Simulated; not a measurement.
# ZrPbO3 in I4/mcm, a phase reached by a soft mode: a soft mode frozen in, part 2 of 3

Aim: this structure of ZrPbO3 in I4/mcm, a phase reached by a soft mode is to be tested for unstable modes, and one is followed downhill.

DFT LDA, scalar-relativistic, plane waves, PAW; PAW set soft_1.

So far. Step 4 (The mode frozen in, largest atomic shift 0.22 Å): The run ends at a pressure of -0.29 GPa, with forces up to 0.25 eV/Å. Step 5 (Energy along the mode, all amplitudes (two of the runs …): The lowest of the steps tried is at 0.22 Å, 3.52 meV/atom below the parent; the bottom of the well need not coincide with a step.

The structure was built from a prototype and need not be the compound's stable phase.

## Step 6: Relaxation from the frozen mode

Starting from the lowest point found, all atoms and the cell are let go, so that strain and other modes of the same symmetry can join in.

input.yaml reads:

```yaml
crystal:
  lattice:
    - [-2.8601501843, 2.8601501843, 4.1517477486]
    - [2.8601501843, -2.8601501843, 4.1517477486]
    - [2.8601501843, 2.8601501843, -4.1517477486]
  atoms:
    - { symbol: Pb, position: [0.7456366272, 0.2543633728, 0.5] }
    - { symbol: Pb, position: [0.2543633728, 0.7456366272, 0.5] }
    - { symbol: Zr, position: [0.0, 0.0, 0.0] }
    - { symbol: Zr, position: [0.5, 0.5, 0.0] }
    - { symbol: O, position: [0.6919149184, 0.1919149184, 0.8838298368] }
    - { symbol: O, position: [0.3080850816, 0.8080850816, 0.1161701633] }
    - { symbol: O, position: [0.7228050134, 0.7228050134, -0.0543899732] }
    - { symbol: O, position: [0.2771949866, 0.2771949866, 0.0543899732] }
    - { symbol: O, position: [0.1718326976, 0.2880028608, 0.5] }
    - { symbol: O, position: [0.8281673024, 0.7119971392, 0.5] }
kpoints:
  mp_grid: { grid: [8, 8, 8] }
hamiltonian:
  xc: lda
  pseudopotentials: { kind: paw, paw: { folder: soft_1 }, xc_functional: pbe }
scf:
  occupations: { method: fixed }
output:
  forces: true
  stress: true
  eigenvalues: true
relax:
  adjacent_minimum: "off"
  f_tol: 0.002
  max_steps: 120
  cell: { stress_tol: 0.03 }
```

Started as:

```sh
$ dft run input.yaml --threads 4 --pin off --max-ram 16384MiB --backend cpu --events-out ev --progress --plain --runs-dir out
```

Numbers of over 12 decimals in the logs are rounded to 6 here.

The program printed:

```text
[...]
Crystal: 10 atoms, lattice volume = 135.853 Å³
Basis set: ecut = 420 eV, 2677 PW (Γ)
Bands: 54, of which v1, the nominal top of the filled ones, is band 44 counted from 1 (43 counted from 0)
Symmetry: 4 space group operations
[...]
k-points: 150 of 512
[...]
SCF iter   1: F=—  HF=-34707.199940 eV  |F-HF|=—  |Δ(HF+E_count)|=         —  Δρ=5.35e-2  dr2=6.29e0  ethr=3.10e-3  ⟨swp⟩=4.9  Hψ=25945  notcnv=0  defer=1072
[...]
SCF iter   9: F=-34704.995416 eV  HF=-34704.995416 eV  |F-HF|=3.39e-8  |Δ(HF+E_count)|=   2.67e-8  Δρ=5.85e-6  dr2=4.70e-8  ethr=1.14e-10  ⟨swp⟩=13.1  Hψ=47823  notcnv=0
SCF 1 converged in 9 iterations: F = -34704.995416 eV  dr2 = 4.70e-8
[...]
relax step   1: F+E_penalty+E_count = -34704.99541641 eV  Δ(F+E_penalty+E_count) = +0.000e0 eV  max|allowed force component| = 1.664e-1 eV/Å  Δτ_max = 0.0000 Å  P = -0.287 GPa  Ω = 135.853 Å³  (9 SCF iters, dr2 threshold 1.00e-7 eV, accepted)
Crystal: 10 atoms, lattice volume = 135.825 Å³
Basis set: ecut = 420 eV, 2689 PW (Γ)
[...]
iter 1 solved again at ethr=1.08e-5 eV; its pass at ethr=3.10e-3 eV (dr2=9.54e-3 eV) is discarded
[...]
SCF iter   7: F=-34705.000949 eV  HF=-34705.000949 eV  |F-HF|=3.99e-9  |Δ(HF+E_count)|=   2.83e-7  Δρ=5.31e-6  dr2=4.37e-8  ethr=1.14e-9  ⟨swp⟩=5.0  Hψ=26620  notcnv=0
SCF 2 converged in 7 iterations: F = -34705.000949 eV  dr2 = 4.37e-8
relax step   2: F+E_penalty+E_count = -34705.00094938 eV  Δ(F+E_penalty+E_count) = -5.533e-3 eV  max|allowed force component| = 2.246e-1 eV/Å  Δτ_max = 0.0904 Å  P = +0.204 GPa  Ω = 135.825 Å³  energy of the carried Pulay correction = +7.767e-5 eV  (7 SCF iters, dr2 threshold 1.00e-6 eV, accepted)
Crystal: 10 atoms, lattice volume = 135.929 Å³
[...]
SCF iter   5: F=-34705.023095 eV  HF=-34705.023095 eV  |F-HF|=6.01e-7  |Δ(HF+E_count)|=   1.64e-6  Δρ=2.70e-5  dr2=8.51e-7  ethr=1.14e-9  ⟨swp⟩=12.3  Hψ=54033  notcnv=0
SCF 3 converged in 5 iterations: F = -34705.023095 eV  dr2 = 8.51e-7
[...]
relax step   3: F+E_penalty+E_count = -34705.02309461 eV  Δ(F+E_penalty+E_count) = -2.215e-2 eV  max|allowed force component| = 1.112e-1 eV/Å  Δτ_max = 0.0339 Å  P = -0.033 GPa  Ω = 135.929 Å³  energy of the carried Pulay correction = -2.127e-4 eV  (5 SCF iters, dr2 threshold 1.00e-6 eV, accepted)
[...]
relax step   4: F+E_penalty+E_count = -34705.04614334 eV  Δ(F+E_penalty+E_count) = -2.305e-2 eV  max|allowed force component| = 7.455e-2 eV/Å  Δτ_max = 0.1514 Å  P = -0.107 GPa  Ω = 135.948 Å³  energy of the carried Pulay correction = -2.630e-4 eV  (7 SCF iters, dr2 threshold 7.72e-7 eV, accepted)
[...]
relax step   5: F+E_penalty+E_count = -34705.05726026 eV  Δ(F+E_penalty+E_count) = -1.112e-2 eV  max|allowed force component| = 5.091e-3 eV/Å  Δτ_max = 0.0385 Å  P = +0.138 GPa  Ω = 135.877 Å³  energy of the carried Pulay correction = -6.584e-5 eV  (5 SCF iters, dr2 threshold 1.00e-6 eV, accepted)
[...]
relax step   6: F+E_penalty+E_count = -34705.05671518 eV  Δ(F+E_penalty+E_count) = +5.451e-4 eV  max|allowed force component| = 1.053e-3 eV/Å  Δτ_max = 0.0074 Å  P = -0.137 GPa  Ω = 136.102 Å³  energy of the carried Pulay correction = -6.922e-4 eV  (6 SCF iters, dr2 threshold 1.05e-7 eV, accepted)
[...]
relax step   7: F+E_penalty+E_count = -34705.05704413 eV  Δ(F+E_penalty+E_count) = -3.289e-4 eV  max|allowed force component| = 3.176e-4 eV/Å  Δτ_max = 0.0006 Å  P = -0.002 GPa  Ω = 136.004 Å³  energy of the carried Pulay correction = -4.194e-4 eV  (5 SCF iters, dr2 threshold 1.04e-7 eV, accepted)
[...]
relax step   8: F+E_penalty+E_count = -34705.05832054 eV  Δ(F+E_penalty+E_count) = -1.276e-3 eV  max|allowed force component| = 4.642e-4 eV/Å  Δτ_max = 0.0000 Å  P = +0.008 GPa  Ω = 136.004 Å³  stress off target by 8.44e-2 GPa  SCF on the basis re-selected at this cell (its energy is not comparable with the rows above)  (7 SCF iters)
[...]
relax step   9: F+E_penalty+E_count = -34705.05834727 eV  Δ(F+E_penalty+E_count) = -2.674e-5 eV  max|allowed force component| = 4.546e-4 eV/Å  Δτ_max = 0.0029 Å  P = -0.001 GPa  Ω = 136.007 Å³  energy of the carried Pulay correction = -8.992e-6 eV  (5 SCF iters, dr2 threshold 1.78e-8 eV, accepted)
[...]
SCF iter   5: F=-34705.058323 eV  HF=-34705.058323 eV  |F-HF|=7.28e-12  |Δ(HF+E_count)|=  1.46e-11  Δρ=7.66e-8  dr2=8.09e-12  ethr=1.00e-12  ⟨swp⟩=11.2  Hψ=40214  notcnv=0
SCF 10 converged in 5 iterations: F = -34705.058323 eV  dr2 = 8.09e-12
relax step  10: F+E_penalty+E_count = -34705.05832329 eV  Δ(F+E_penalty+E_count) = +2.399e-5 eV  max|allowed force component| = 4.526e-4 eV/Å  Δτ_max = 0.0000 Å  P = -0.001 GPa  Ω = 136.007 Å³  stress off target by 7.23e-3 GPa  SCF on the basis re-selected at this cell (its energy is not comparable with the rows above)  (5 SCF iters)
basis re-selected at this cell: Δ(F+E_penalty+E_count) = +2.399e-5 eV, ΔP = +0.000 GPa vs the last step (what re-selecting the basis moved, of the pressure what is left beyond the Pulay correction that the steps carried, after the strain that the cell walked since its last selection, with what the two solves' SCF thresholds leave and, on support functions, any second-order correction that the steps lacked; it is no m [...]
SCF converged after 5 iterations
Free energy (F): -34705.058323 eV
[...]
Internal energy: -34705.058323 eV  (E = F + TS)
E sigma→0 (E₀):  -34705.058323 eV
Fermi energy:    10.558057 eV
[...]
--- Forces (eV/Å), atoms counted from 1 ---
  atom   1  Pb     0.00013075    -0.00013075    -0.00045261
  atom   2  Pb    -0.00013075     0.00013075     0.00045261
  atom   3  Zr    -0.00000000     0.00000000     0.00000000
  atom   4  Zr     0.00000000     0.00000000     0.00000000
  atom   5  O      0.00000592     0.00000592     0.00000000
  atom   6  O     -0.00000592    -0.00000592    -0.00000000
  atom   7  O     -0.00011839    -0.00011839    -0.00000000
  atom   8  O      0.00011839     0.00011839     0.00000000
  atom   9  O     -0.00026399     0.00026399    -0.00003857
  atom  10  O      0.00026399    -0.00026399     0.00003857
  max |Σ_I F_I| component: 0.00e0 eV/Å
--- Stress (GPa, compression-positive) ---
        0.001691      -0.002003      -0.002096
       -0.002003       0.001691       0.002096
       -0.002096       0.002096      -0.006429
  P = ⅓ Tr σ = -0.0010 GPa (-0.010 kbar)
--- Band table (eV; the first three rows and the last of 150) ---
  k-point 0: bands = [... 40 lower, 9.5793, 9.5997, 9.7328, 9.8270, 13.5492, 13.8162, 13.8445, 16.2095, ... 6 higher]
  k-point 1: bands = [... 40 lower, 9.5653, 9.5907, 9.6287, 9.9140, 13.5470, 14.1132, 14.1280, 15.7540, ... 6 higher]
  k-point 2: bands = [... 40 lower, 9.3373, 9.4383, 9.6296, 9.8476, 13.5445, 14.3960, 14.7195, 14.7286, ... 6 higher]
  k-point 149: bands = [... 40 lower, 9.3450, 9.4005, 9.5229, 10.5581, 13.7228, 13.7799, 14.6640, 14.7398, ... 6 higher]
--- Relaxed structure (8 steps of the walk, 8 accepted, 2 SCFs on fresh bases) ---
  F+E_penalty+E_count = -34705.05832329 eV   max|allowed force component| = 4.526e-4 eV/Å   (the final SCF, on the basis selected at the relaxed cell)
  cell:  # Å, volume = 136.0071 Å³
    - [-2.914491, 2.914491, 4.121704]
    - [2.885297, -2.885297, 4.081480]
    - [2.873358, 2.844164, -4.101592]
  atoms:
    - { symbol: Pb, position: [0.732117, 0.250068, 0.500000] }
    - { symbol: Pb, position: [0.267883, 0.749932, 0.500000] }
    - { symbol: Zr, position: [-1.3001996694032634e-19, 0, -2.4260592824797656e-19] }
    - { symbol: Zr, position: [0.500000, 0.5, 0.0] }
    - { symbol: O, position: [0.702314, 0.202314, 0.904628] }
    - { symbol: O, position: [0.297686, 0.797686, 0.095372] }
    - { symbol: O, position: [0.702408, 0.702408, -0.095185] }
    - { symbol: O, position: [0.297592, 0.297592, 0.095185] }
    - { symbol: O, position: [0.170103, 0.250161, 0.500000] }
    - { symbol: O, position: [0.829897, 0.749839, 0.500000] }
```

The job ended after 3 min (4 threads of Arm Neoverse V1, shared host; peak memory 1 GiB; 12 min of CPU time).

Step by step:

```tsv
step	energy less that of the first step (eV)	largest force component (eV/Å)	pressure (GPa)	volume (Å³)
1	0.0000	0.1664	-0.29	135.85
2	-0.0055	0.2246	0.20	135.82
3	-0.0277	0.1112	-0.03	135.93
4	-0.0507	0.0745	-0.11	135.95
5	-0.0618	0.0051	0.14	135.88
6	-0.0613	0.0011	-0.14	136.10
7	-0.0616	0.0003	0.00	136.00
8*	-0.0629	0.0005	0.01	136.00
9	-0.0629	0.0005	0.00	136.01
10*	-0.0629	0.0005	0.00	136.01
```

Relaxation steps marked * repeat the geometry before them on a plane-wave basis chosen anew for their cell, so energy and pressure can jump there.

Forces are held to the 4 operations that the run works with; a distortion that breaks them can't arise in this run.

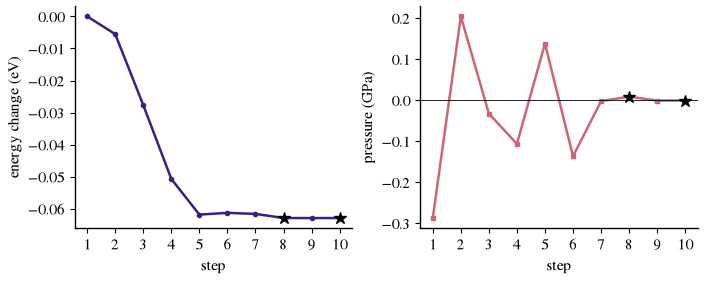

Energy and pressure along the relaxation. Stars mark steps on a basis chosen anew.

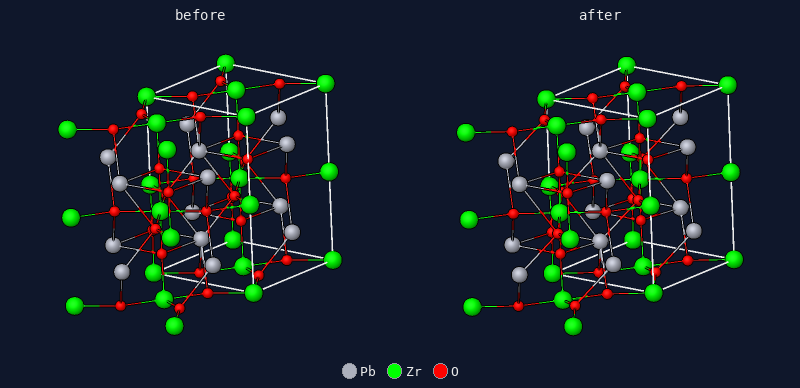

The structure before and after the relaxation, drawn at the same scale.

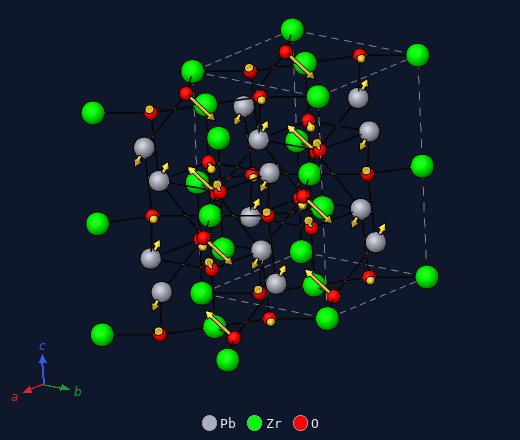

Displacements in the relaxation, exaggerated, measured against the changing cell; the longest in the cell stands for 0.22 Å. 2×1×1 conventional cells are drawn. Some periodic images of atoms are drawn too.

```tsv
cell as run	before	after	change
a (Å)	5.796	5.829	+0.6 %
b (Å)	5.796	5.771	-0.4 %
c (Å)	5.796	5.759	-0.6 %
α (°)	120.87	120.07	-0.7 %
β (°)	120.87	120.41	-0.4 %
γ (°)	88.51	89.99	+1.7 %
volume (Å³/atom)	13.59	13.60	+0.1 %
```

The atoms that moved most (Å, as changes of fractional coordinates times the final cell):

```tsv
atom	dx	dy	dz	length
O10	0.104	-0.104	0.162	0.219
O9	-0.104	0.104	-0.162	0.219
O7	-0.117	-0.117	0.000	0.165
O8	0.117	0.117	0.000	0.165
O6	-0.059	-0.059	0.000	0.084
O5	0.059	0.059	0.000	0.084
Pb1	0.027	-0.027	-0.073	0.083
Pb2	-0.027	0.027	0.073	0.083
```

This step gave:

* pressure: -0.001015 GPa
* gap on the k-mesh: 2.013 eV
* volume per atom: 13.60 Å³

The distorted start has space group C2/m; the relaxation ends in Imma.

## Step 7: The new phase in its own primitive cell

The relaxed structure is symmetrised, reduced to its primitive cell and relaxed tightly, as its phonons need.

input.yaml, the sections that differ from step 6:

```yaml
crystal:
  lattice:
    - [-2.8856698747, 4.0428980583, 2.9144879001]
    - [2.8856698747, -4.0428980583, 2.9144879001]
    - [2.8856698747, 4.0428980583, -2.9144879001]
  atoms:
    - { symbol: Pb, position: [0.2321165834, 0.9821165834, 0.25] }
    - { symbol: Pb, position: [0.7678834166, 0.0178834166, 0.75] }
    - { symbol: Zr, position: [0.5, 0.5, 0.0] }
    - { symbol: Zr, position: [0.0, 0.5, 0.5] }
    - { symbol: O, position: [0.2023139501, 0.5, 0.2023139501] }
    - { symbol: O, position: [0.7976860499, 0.5, 0.7976860499] }
    - { symbol: O, position: [0.2023139501, 0.0, 0.7023139501] }
    - { symbol: O, position: [0.7976860499, 0.0, 0.2976860499] }
    - { symbol: O, position: [0.6701030284, 0.4201030284, 0.25] }
    - { symbol: O, position: [0.3298969716, 0.5798969716, 0.75] }
relax:
  adjacent_minimum: "off"
  f_tol: 0.001
  max_steps: 60
  cell: { stress_tol: 0.01 }
# kpoints, hamiltonian, scf, output: as in step 6
```

The program printed:

```text
[...]
Crystal: 10 atoms, lattice volume = 136.007 Å³
Basis set: ecut = 420 eV, 2681 PW (Γ)
Bands: 54, of which v1, the nominal top of the filled ones, is band 44 counted from 1 (43 counted from 0)
Symmetry: 8 space group operations
[...]
k-points: 95 of 512
[...]
- { symbol: Zr, position: [0.500000, 0.500000, 0] }
    - { symbol: Zr, position: [0, 0.500000, 0.500000] }
    - { symbol: O, position: [0.202344, 0.500000, 0.202344] }
    - { symbol: O, position: [0.797656, 0.500000, 0.797656] }
    - { symbol: O, position: [0.202344, 0.0, 0.702344] }
    - { symbol: O, position: [0.797656, -2.7755575615628914e-17, 0.297656] }
    - { symbol: O, position: [0.670094, 0.420094, 0.250000] }
    - { symbol: O, position: [0.329906, 0.579906, 0.75] }
[key lines of the parts left out:]
SCF converged after 5 iterations
Free energy (F): -34705.058313 eV
Fermi energy:    10.558070 eV
P = ⅓ Tr σ = 0.0001 GPa (0.001 kbar)
```

Run time: 48 s. Hardware: 4 threads; peak memory 0.82 GiB.

Little changed from the start: no atom moved by 0.005 Å and no cell edge by 0.1 %.

This step gave:

- pressure: 1.29e-4 GPa
- direct gap on mesh: 2.154 eV

The largest force component left is 0.40 meV/Å and the pressure is 0.000 GPa, within the tolerances set. The cell now holds 13.60 Å³/atom.

[end of part 2 of 3]

[Logs are printed without paths, hosts, clocks, repeated set-up lines and the standing remarks that a program may print on its own settings, such as how far it seeks lower states.]

[Hosts, paths, dates, database ids (printed as entryN), source tags and the programs' standing remarks are cut or masked in the printed files.]
